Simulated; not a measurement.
# VSi2P4 monolayer in a perpendicular field

Wanted: the out-of-plane response of the VSi2P4 monolayer. A positive field points along +c.

Program: an electronic-structure code. Level of theory: plane-wave DFT, PBE-D3(BJ), built-in PAW (set soft_1); PAW set soft_1. Results are calculated unless marked as measured.

## 1. Starting point

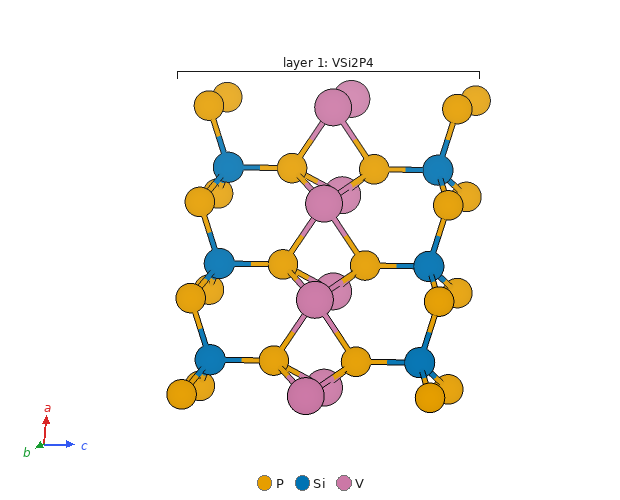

The cell as given, from the side, with the c axis across the page (phosphorus orange, silicon blue, vanadium pink). 3×1×1 cells are drawn. Bonds to atoms that aren't drawn are left out. Some periodic images of atoms are drawn too.

The cell holds 7 atoms: 4 P, 2 Si and 1 V. Its edges and angles: a = 3.480 Å, b = 3.480 Å, c = 47.432 Å, α = 90.0°, β = 90.0°, γ = 120.0°. Vacuum lies along c.

## 2. Relaxing the slab

The starting cell is a guess, so the in-plane lattice and the atoms are relaxed first, with the slab cut off from its images along the normal.

input.yaml

```yaml
crystal:
  lattice:
    - [3.48, 0.0, 0.0]
    - [-1.74, 3.0137684052, 0.0]
    - [0.0, 0.0, 47.4317629167]
  atoms:
    - { symbol: P, position: [0.0, 0.0, 0.413225206] }
    - { symbol: Si, position: [0.3333333333, 0.6666666667, 0.4268118344] }
    - { symbol: P, position: [0.3333333333, 0.6666666667, 0.4712967928] }
    - { symbol: V, position: [0.0, 0.0, 0.5], spin: 1.0 }
    - { symbol: P, position: [0.3333333333, 0.6666666667, 0.5287032072] }
    - { symbol: Si, position: [0.3333333333, 0.6666666667, 0.5731881656] }
    - { symbol: P, position: [0.0, 0.0, 0.586774794] }
  periodic: [true, true, false]
magnetization:
  spin_polarized: true
kpoints:
  mp_grid: { grid: [12, 12, 1] }
hamiltonian:
  xc: pbe
  dispersion: d3bj
  pseudopotentials: { kind: paw, paw: { folder: soft_1 } }
scf:
  occupations: { method: fermi_dirac, width: 0.05 }
  convergence: { dr2_threshold: 1.0e-09 }
relax:
  f_tol: 0.004
  max_steps: 90
  cell: {}
output:
  write_potential: true
  write_density: true
  volumetric_format: npy
```

On the command line:

```sh
$ dft run input.yaml --threads 2 --pin off --max-ram 3072MiB --backend cpu --events-out ev --progress --plain --runs-dir out
```

Numbers of over 12 decimals in the logs are rounded to 6 here.

Output:

```text
Warning: relax.cell: scf.convergence.dr2_threshold = 1e-9 eV is looser than the 2.10591438332e-10 eV advised for a relaxation that steers and ends on the stress (1e-10 eV for each atom of the cell: 7, times the square of relax.cell.stress_2d_tol = 0.05 N/m over 18.2 Å (the atoms' height at the walk's start and 5 Å past either face), 2.742e-2 GPa, over a crystal's default 0.05). What an SCF threshold leaves in a stress goes as its square root, and in the free energy as the threshold itself, and one threshold admits the most on a small cell: [figures from the program's tests cut] Set scf.convergence.dr2_threshold to 2.10591438332e-10 eV or tighter. [rest of the remark cut]
Engine: dft, aarch64-unknown-linux-gnu
Pseudopotentials: kind: paw
Pseudopotential: P, paw, valence charge 5, recommended cutoff 420 eV (normal), soft_1/P.paw
Pseudopotential: Si, paw, valence charge 4, recommended cutoff 420 eV (normal), soft_1/Si.paw
Pseudopotential: V, paw, valence charge 13, recommended cutoff 420 eV (normal), soft_1/V.paw
Functional definition: PBE
  parameter kappa = 0.804
  parameter beta = 0.066725
  exchange = pbe_x(kappa = kappa, mu = beta*pi^2/3)
  correlation = pbe_c(beta = beta)
Crystal: 7 atoms, lattice volume = 497.460 Å³
Basis set: ecut = 420 eV, 9681 PW (Γ), exchange–correlation on 48×48×640 points (8 copies of the dense FFT grid, shifted against one another)
Bands: 28, of which v1, the nominal top of the filled ones, is band 21 counted from 1 (20 counted from 0)
Symmetry: 12 space group operations
Space group: P-6m2 (ITA 187), of the structure as read, at distance tolerance 7.9e-5 Å
Magnetic group: BNS 187.209 (UNI 1439), of the structure as read, at distance tolerance 7.9e-5 Å
k-points: 19 of 144 (time reversal used)
Non-local potential: P, projectors of the file, l = 0: 2, l = 1: 2, l = 2: 1
Non-local potential: Si, projectors of the file, l = 0: 2, l = 1: 2, l = 2: 1
Non-local potential: V, projectors of the file, l = 0: 3, l = 1: 2, l = 2: 3, l = 3: 1
PAW form: soft (Blöchl's): semilocal exchange-correlation on the pseudo side does not see the compensation charge
PAW one-centre angular grid: P, 110 points (default); XC on 64 Gauss nodes
PAW one-centre angular grid: Si, 110 points (default); XC on 64 Gauss nodes
PAW one-centre angular grid: V, 590 points (default); XC on 64 Gauss nodes
Initial density: superposition of atomic densities (neutral atoms: chi_scale 0, normalization atom)
Starting moments: Σ|m| = 1 μB on 1 of 7 sites
Initial wavefunctions: pseudopotential atomic-orbital guess
Functional: x = pbe(κ = 0.804, μ = 0.219515), c = pbe(β = 0.066725)
SCF iter   1: F=—  HF=-7210.989843 eV  |F-HF|=—  |Δ(HF+E_count)|=         —  Δρ=1.57e-2 (↑1.57e-2 ↓1.45e-2)  dr2=5.73e0  dr2_m=4.00e-2  M=0.828 μB ∫|m|=0.999 μB  β_m=0.30  ethr=3.10e-3  ⟨swp⟩=19.6  Hψ=10787  notcnv=0  defer=1
Mixer restart at iter 1: flushing history
preconditioner: auto → LDOS  [metal: Δε(μ)=0.021 eV  Ē_g=8.235 eV  σ=0.050 eV  W_gap=0.10  n_scr=26 (ndim 8)  ℏωp=9.6 eV  f_vac=0.731  D(μ)=1.51/eV (n_scr^D=10)]
spin=Collinear: LDOS preconditioning applied to the charge; magnetization (m = ρ↑ − ρ↓) channel mixes plain (no charge-response kernel on spin).
SCF iter   2: F=—  HF=-7209.591847 eV  |F-HF|=—  |Δ(HF+E_count)|=    1.40e0  Δρ=9.18e-3 (↑9.18e-3 ↓9.12e-3)  dr2=1.37e0  dr2_m=1.76e-2  M=0.857 μB ∫|m|=1.034 μB  β_m=0.45  ethr=3.10e-3  ⟨swp⟩=4.7  Hψ=2741  notcnv=0  defer=52
SCF iter   3: F=—  HF=-7209.334159 eV  |F-HF|=—  |Δ(HF+E_count)|=   2.58e-1  Δρ=3.19e-3 (↑2.91e-3 ↓3.19e-3)  dr2=1.16e-1  dr2_m=3.29e-3  M=0.885 μB ∫|m|=1.070 μB  β_m=0.54  ethr=3.10e-3  ⟨swp⟩=3.7  Hψ=2019  notcnv=0  defer=52
SCF iter   4: F=—  HF=-7209.363048 eV  |F-HF|=—  |Δ(HF+E_count)|=         —  Δρ=8.31e-4 (↑6.05e-4 ↓8.31e-4)  dr2=5.10e-3  dr2_m=1.08e-3  M=0.921 μB ∫|m|=1.125 μB  β_m=0.54  ethr=2.83e-4  ⟨swp⟩=5.0  Hψ=2880  notcnv=0  defer=49
SCF iter   5: F=—  HF=-7209.368609 eV  |F-HF|=—  |Δ(HF+E_count)|=   5.56e-3  Δρ=4.76e-4 (↑4.16e-4 ↓4.76e-4)  dr2=6.95e-4  dr2_m=6.68e-4  M=0.934 μB ∫|m|=1.147 μB  β_m=0.66  ethr=1.24e-5  ⟨swp⟩=3.3  Hψ=2386  notcnv=0  defer=47
SCF iter   6: F=—  HF=-7209.369965 eV  |F-HF|=—  |Δ(HF+E_count)|=   1.36e-3  Δρ=2.50e-4 (↑2.34e-4 ↓2.50e-4)  dr2=4.92e-4  dr2_m=2.24e-4  M=0.940 μB ∫|m|=1.161 μB  β_m=0.79  ethr=1.70e-6  ⟨swp⟩=3.5  Hψ=2436  notcnv=0  defer=47
SCF iter   7: F=—  HF=-7209.370346 eV  |F-HF|=—  |Δ(HF+E_count)|=   3.81e-4  Δρ=6.20e-5 (↑6.20e-5 ↓5.14e-5)  dr2=8.82e-5  dr2_m=8.41e-6  M=0.947 μB ∫|m|=1.177 μB  β_m=0.84  ethr=1.20e-6  ⟨swp⟩=2.5  Hψ=2002  notcnv=0  defer=47
SCF iter   8: F=—  HF=-7209.370246 eV  |F-HF|=—  |Δ(HF+E_count)|=   1.00e-4  Δρ=3.02e-5 (↑1.24e-5 ↓3.02e-5)  dr2=1.46e-5  dr2_m=7.88e-7  M=0.947 μB ∫|m|=1.179 μB  β_m=0.76  ethr=2.15e-7  ⟨swp⟩=3.1  Hψ=2102  notcnv=0  defer=47
SCF iter   9: F=—  HF=-7209.370250 eV  |F-HF|=—  |Δ(HF+E_count)|=   3.92e-6  Δρ=1.28e-5 (↑1.28e-5 ↓7.89e-6)  dr2=6.65e-7  dr2_m=4.08e-7  M=0.947 μB ∫|m|=1.180 μB  β_m=0.77  ethr=3.56e-8  ⟨swp⟩=3.4  Hψ=2067  notcnv=0  defer=47
SCF iter  10: F=—  HF=-7209.370250 eV  |F-HF|=—  |Δ(HF+E_count)|=   1.35e-7  Δρ=3.72e-6 (↑1.79e-6 ↓3.72e-6)  dr2=1.89e-7  dr2_m=1.28e-8  M=0.948 μB ∫|m|=1.180 μB  β_m=0.78  ethr=1.62e-9  ⟨swp⟩=3.4  Hψ=2415  notcnv=0  defer=47
SCF iter  11: F=—  HF=-7209.370250 eV  |F-HF|=—  |Δ(HF+E_count)|=   1.27e-7  Δρ=1.46e-6 (↑1.46e-6 ↓7.67e-7)  dr2=2.69e-8  dr2_m=2.11e-9  M=0.948 μB ∫|m|=1.181 μB  β_m=0.70  ethr=4.60e-10  ⟨swp⟩=3.3  Hψ=2212  notcnv=0  defer=47
SCF iter  12: F=—  HF=-7209.370250 eV  |F-HF|=—  |Δ(HF+E_count)|=   1.00e-7  Δρ=3.93e-7 (↑3.93e-7 ↓3.34e-7)  dr2=6.39e-9  dr2_m=4.23e-10  M=0.948 μB ∫|m|=1.181 μB  β_m=0.65  ethr=6.57e-11  ⟨swp⟩=3.7  Hψ=2521  notcnv=0  defer=47
SCF iter  13: F=-7209.370250 eV  HF=-7209.370250 eV  |F-HF|=4.29e-9  |Δ(HF+E_count)|=   1.21e-9  Δρ=3.21e-7 (↑3.21e-7 ↓1.53e-7)  dr2=9.33e-10  dr2_m=1.38e-10  M=0.948 μB ∫|m|=1.181 μB  ethr=2.44e-12  ⟨swp⟩=11.0  Hψ=9199  notcnv=0
SCF 1 converged in 13 iterations: F = -7209.370250 eV  dr2 = 9.33e-10
  greatest PAW one-centre occupation: 1.000 electrons in one spin orbital (limit 2), on the V atom at site 3 (counted from 0), in its partial waves of l = 0
relax step   1: F+E_penalty+E_count = -7209.37025032 eV  Δ(F+E_penalty+E_count) = +0.000e0 eV  max|allowed force component| = 3.513e0 eV/Å  Δτ_max = 0.0000 Å  P = +9.816 N/m  Ω = 497.460 Å³  fix = [c, alpha, beta]  reactions: c +0.000 N/m  (13 SCF iters, accepted)
Crystal: 7 atoms, lattice volume = 499.036 Å³
[...]
relax step   5: F+E_penalty+E_count = -7211.15028586 eV  Δ(F+E_penalty+E_count) = -2.164e-4 eV  max|allowed force component| = 5.909e-3 eV/Å  Δτ_max = 0.0028 Å  P = -0.038 N/m  Ω = 483.548 Å³  energy of the carried Pulay correction = +5.987e-4 eV  fix = [c, alpha, beta]  reactions: c -0.000 N/m  (8 SCF iters, accepted)
[...]
relax step   6: F+E_penalty+E_count = -7211.15029226 eV  Δ(F+E_penalty+E_count) = -6.391e-6 eV  max|allowed force component| = 1.205e-2 eV/Å  Δτ_max = 0.0010 Å  P = -0.015 N/m  Ω = 483.389 Å³  energy of the carried Pulay correction = +6.057e-4 eV  fix = [c, alpha, beta]  (7 SCF iters, rejected (line search))
[...]
relax step   7: F+E_penalty+E_count = -7211.15029756 eV  Δ(F+E_penalty+E_count) = -1.170e-5 eV  max|allowed force component| = 3.723e-4 eV/Å  Δτ_max = 0.0004 Å  P = -0.013 N/m  Ω = 483.425 Å³  energy of the carried Pulay correction = +6.041e-4 eV  fix = [c, alpha, beta]  reactions: c -0.000 N/m  (7 SCF iters, accepted)
Initial wavefunctions: pseudopotential atomic-orbital guess (no wavefunctions were taken with the density)
iter 1 solved again at ethr=2.67e-7 eV; its pass at ethr=3.10e-3 eV (dr2=1.09e-4 eV) is discarded
SCF iter   1: F=—  HF=-7211.149764 eV  |F-HF|=—  |Δ(HF+E_count)|=         —  Δρ=1.05e-5 (↑1.05e-5 ↓7.49e-6)  dr2=1.88e-6  dr2_m=2.75e-8  M=0.822 μB ∫|m|=0.986 μB  β_m=0.65  ethr=2.67e-7  ⟨swp⟩=6.7  Hψ=15313  notcnv=0
preconditioner: auto → LDOS  [metal: Δε(μ)=0.048 eV  Ē_g=7.631 eV  σ=0.050 eV  W_gap=0.24  n_scr=24 (ndim 8)  ℏωp=9.7 eV  f_vac=0.717  D(μ)=1.57/eV (n_scr^D=10)]
spin=Collinear: LDOS preconditioning applied to the charge; magnetization (m = ρ↑ − ρ↓) channel mixes plain (no charge-response kernel on spin).
SCF iter   2: F=—  HF=-7211.149720 eV  |F-HF|=—  |Δ(HF+E_count)|=   4.44e-5  Δρ=4.47e-6 (↑4.47e-6 ↓3.64e-6)  dr2=3.37e-7  dr2_m=1.69e-9  M=0.822 μB ∫|m|=0.986 μB  β_m=0.57  ethr=4.60e-9  ⟨swp⟩=3.1  Hψ=2263  notcnv=0
SCF iter   3: F=—  HF=-7211.149720 eV  |F-HF|=—  |Δ(HF+E_count)|=   2.56e-7  Δρ=1.52e-6 (↑1.19e-6 ↓1.52e-6)  dr2=1.61e-8  dr2_m=2.07e-9  M=0.822 μB ∫|m|=0.986 μB  β_m=0.65  ethr=8.21e-10  ⟨swp⟩=1.9  Hψ=1482  notcnv=0
SCF iter   4: F=—  HF=-7211.149721 eV  |F-HF|=—  |Δ(HF+E_count)|=   4.05e-7  Δρ=6.74e-7 (↑5.10e-7 ↓6.74e-7)  dr2=7.01e-9  dr2_m=7.02e-10  M=0.822 μB ∫|m|=0.986 μB  β_m=0.67  ethr=3.92e-11  ⟨swp⟩=3.4  Hψ=2347  notcnv=0
SCF iter   5: F=—  HF=-7211.149721 eV  |F-HF|=—  |Δ(HF+E_count)|=   8.00e-8  Δρ=3.33e-7 (↑2.98e-7 ↓3.33e-7)  dr2=4.42e-9  dr2_m=2.55e-10  M=0.822 μB ∫|m|=0.986 μB  β_m=0.62  ethr=1.71e-11  ⟨swp⟩=2.5  Hψ=1708  notcnv=0
SCF iter   6: F=-7211.149721 eV  HF=-7211.149721 eV  |F-HF|=1.24e-9  |Δ(HF+E_count)|=   1.55e-8  Δρ=9.11e-8 (↑8.48e-8 ↓9.11e-8)  dr2=2.73e-10  dr2_m=2.38e-11  M=0.822 μB ∫|m|=0.986 μB  ethr=2.44e-12  ⟨swp⟩=14.0  Hψ=9429  notcnv=0
SCF 8 converged in 6 iterations: F = -7211.149721 eV  dr2 = 2.73e-10
relax step   8: F+E_penalty+E_count = -7211.14972065 eV  Δ(F+E_penalty+E_count) = +5.769e-4 eV  max|allowed force component| = 6.791e-4 eV/Å  Δτ_max = 0.0000 Å  P = -0.015 N/m  Ω = 483.425 Å³  fix = [c, alpha, beta]  reactions: c -0.000 N/m  stress off target by 1.54e-2 N/m on what of the cell is left free  SCF on the basis re-selected at this cell (its energy is not comparable with the rows above)  (6 SCF iters)
basis re-selected at this cell: Δ(F+E_penalty+E_count) = +5.769e-4 eV, ΔP = -0.003 N/m vs the last step (what re-selecting the basis moved, of the pressure what is left beyond the Pulay correction that the steps carried, after the strain that the cell walked since its last selection, with what the two solves' SCF thresholds leave and, on support functions, any second-order correction that the steps lacked; it is no m [...]
WARN: The output density's exchange-correlation potential varies sharply where the density is thin. Do not read a vacuum level from v_tot or v_xc, or from such a field of the output density. On a cell that repeats whose density bears no net charge and no dipole along the vacuum's axis use v_es (v_loc + v_h of the components); under efield.dipole_correction with no amplitude use v_es + v_field, which holds any externa [...]
SCF converged after 6 iterations
Magnetization: 0.8220 μB (20.9110 up, 20.0890 down)
Absolute magnetization: 0.9868 μB (∫|ρ↑−ρ↓|, with the PAW one-centre terms)
Spin contamination: 0.0163 ħ² per cell (⟨S²⟩ above its minimum at these occupations)
Per-site moments (μB) at R_I (Å): [(0.00199168, 0.922700), (0.00750549, 0.922700), (-0.025577, 0.925302), (0.653573, 0.990946), (-0.025577, 0.925302), (0.00750549, 0.922700), (0.00199168, 0.922700)]
Free energy (F): -7211.149721 eV
Harris-Foulkes:  -7211.149721 eV  (|F-HF|=1.24e-9)
Internal energy: -7211.137028 eV  (E = F + TS)
E sigma→0 (E₀):  -7211.143375 eV
Entropy (-TS):   -0.012692 eV (-1.813 meV/atom)
Fermi energy:    -5.440202 eV
--- Per-component energies (eV) ---
  E_band       = -744.685770
  E_kinetic    = 657.026976
  E_local      = -129071.833850  (includes V_loc(G=0)·N_el)
  E_nonlocal   = 256.917257
  E_hartree    = 64073.903696
  E_xc         = -521.351466
  E_vxc        = -487.411789  (∫ρ·V_xc dr)
  E_paw        = -4381.971727  (= ΣΔE_a)
  E_vpaw       = -247.197106  (= ΣTr[D̂ρ^β])
  E_aug_tail   = 0.001118  (compensation charges beyond the density's cutoff)
  E_ewald      = 61778.609828
  E_disp       = -2.438861  (pairwise vdW)
  E_smearing   = -0.012692  (= −TS)
  E_closure    = 0.000000  (closes the sum)
  Σ components = -7211.149721   (vs F -7211.149721, Δ=0.00e0)
--- Forces (eV/Å), atoms counted from 1 ---
  atom   1  P     -0.00000000     0.00000000     0.00012537
  atom   2  Si     0.00000000    -0.00000000    -0.00037611
  atom   3  P     -0.00000000     0.00000000    -0.00067912
  atom   4  V      0.00000000     0.00000000    -0.00000000
  atom   5  P     -0.00000000     0.00000000     0.00067912
  atom   6  Si    -0.00000000    -0.00000000     0.00037611
  atom   7  P     -0.00000000     0.00000000    -0.00012537
  max |Σ_I F_I| component: 4.16e-16 eV/Å
--- 2D stress c σ (N/m, compression-positive) ---
       -0.015400       0.000000       0.000000
        0.000000      -0.015400       0.000000
        0.000000       0.000000       0.000000
  P = ½ c Tr σ = -0.0154 N/m
--- Band table (eV; the first three rows and the last of 38) ---
  k-point 0 ↑: bands = [... 17 lower, -6.1095, -5.8938, -5.8938, -5.4207, -2.6647, -2.6647, -2.4979, -2.4979, ... 3 higher]
  k-point 1 ↑: bands = [... 17 lower, -6.3083, -6.0170, -5.9803, -5.4197, -2.9220, -2.8175, -2.5285, -2.5259, ... 3 higher]
  k-point 2 ↑: bands = [... 17 lower, -6.6966, -6.2881, -6.1827, -5.5494, -3.3861, -3.2966, -2.8053, -2.2793, ... 3 higher]
  k-point 18 ↓: bands = [... 17 lower, -7.9742, -6.8667, -6.2219, -4.7133, -3.8774, -3.7430, -3.5701, -3.0243, ... 3 higher]
  the weakly bound empty levels are not read free of the cell's end (no_gap_told)
--- Relaxed structure (7 steps of the walk, 6 accepted, 1 SCFs on fresh bases) ---
  F+E_penalty+E_count = -7211.14972065 eV   max|allowed force component| = 6.791e-4 eV/Å   (the final SCF, on the basis selected at the relaxed cell)
  cell:  # Å, volume = 483.4249 Å³
    - [3.430556, 0.0, 0.0]
    - [-1.715278, 2.970949, 0.0]
    - [0.0, 0.0, 47.4317629167]
  atoms:
    - { symbol: P, position: [1.0573552618554996e-17, -5.135725556199062e-17, 0.402131] }
    - { symbol: Si, position: [0.333333, 0.666667, 0.424047] }
    - { symbol: P, position: [0.333333, 0.666667, 0.471339] }
    - { symbol: V, position: [1.0573552618554996e-17, -5.135725556199062e-17, 0.5] }
    - { symbol: P, position: [0.333333, 0.666667, 0.528661] }
    - { symbol: Si, position: [0.333333, 0.666667, 0.575953] }
    - { symbol: P, position: [1.0573552618554996e-17, -5.135725556199062e-17, 0.597869] }
```

It took 4.8 min on 2 threads of Arm Neoverse V1, shared host; peak memory 0.9 GiB.

The steps of the relaxation:

```csv
step,energy less that of the first step (eV),largest force component (eV/Å),volume (Å³)
1,0.0000,3.5130,497.46
2,-1.2940,1.8351,499.04
3,-1.6814,0.6784,492.15
4,-1.7798,0.0272,484.27
5,-1.7800,0.0059,483.55
6,-1.7800,0.0120,483.39
7,-1.7800,0.0004,483.42
8*,-1.7795,0.0007,483.42
```

Relaxation steps marked * repeat the geometry before them on a plane-wave basis chosen anew for their cell, so energy and pressure can jump there. Relaxation step 6 was tried and not accepted.

Forces are held to the 12 operations that the run works with; a distortion that breaks them can't arise in this run.

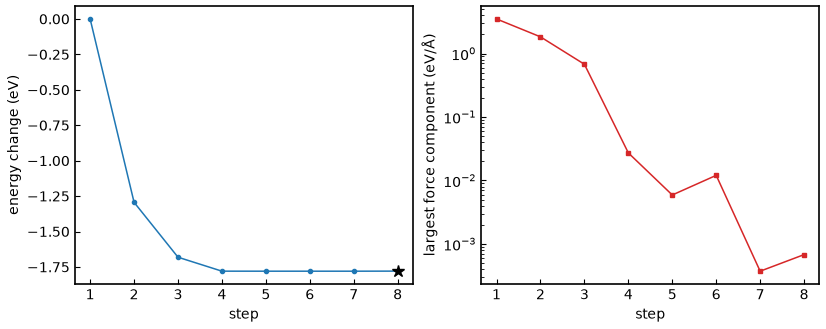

Energy and largest force along the relaxation. Stars mark steps on a basis chosen anew.

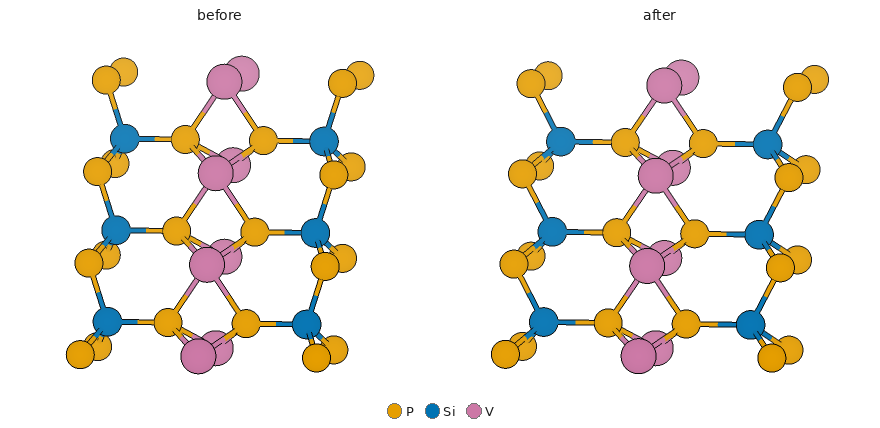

The structure before and after the relaxation, drawn at the same scale. Bonds to atoms that aren't drawn are left out.

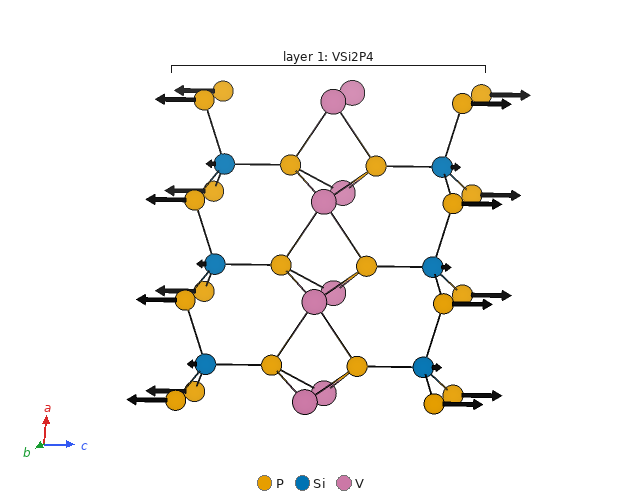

Displacements in the relaxation, exaggerated, measured against the changing cell; the longest in the cell stands for 0.53 Å. Bonds to atoms that aren't drawn are left out. 3×1×1 cells are drawn. Some periodic images of atoms are drawn too.

```csv
cell as run,before,after,change
a (Å),3.480,3.431,-1.4 %
b (Å),3.480,3.431,-1.4 %
```

The atoms that moved most (Å, along periodic axes as changes of fractional coordinates times the final cell, across vacuum about the mean position):

```csv
atom,dx,dy,dz,length
P1,0.000,0.000,-0.526,0.526
P7,0.000,0.000,0.526,0.526
Si6,0.000,0.000,0.131,0.131
Si2,0.000,0.000,-0.131,0.131
```

Numbers from this step:

```yaml
energy_at_zero_smearing: -7211.1434 eV
total_moment: 0.8220 μB
site_moments: 0.001992, 0.007505, -0.02558, 0.6536, -0.02558, 0.007505, 0.001992 μB
```

Site moment by atom:

```csv
atom,site moment (μB)
P1,0.002
Si2,0.008
P3,-0.026
V4,0.654
P5,-0.026
Si6,0.008
P7,0.002
```

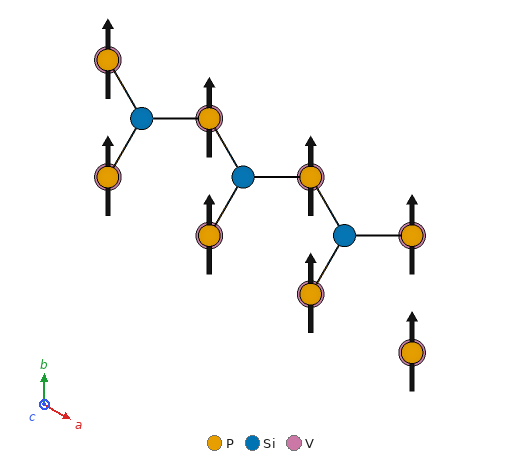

Site moment as arrows, the longest 0.654 μB. Up and down stand for the sign. Arrows give size and sign along the axis of quantisation, drawn up and down the page. Bonds to atoms that aren't drawn are left out. 3×1×1 cells are drawn. Some periodic images of atoms are drawn too.

The lattice constant a goes from 3.480 to 3.431 Å.

[end of part 1 of 3]

[Logs are printed without paths, hosts, clocks, repeated set-up lines and the standing remarks that a program may print on its own settings, such as how far it seeks lower states.]

[Hosts, paths, dates, database ids (printed as entryN), source tags and the programs' standing remarks are cut or masked in the printed files.]

[Maps of the electrostatic potential energy from the program leave out the sawtooth potential of an applied field or a dipole correction, so their vacuum need not be flat; planar profiles and work functions include it.]
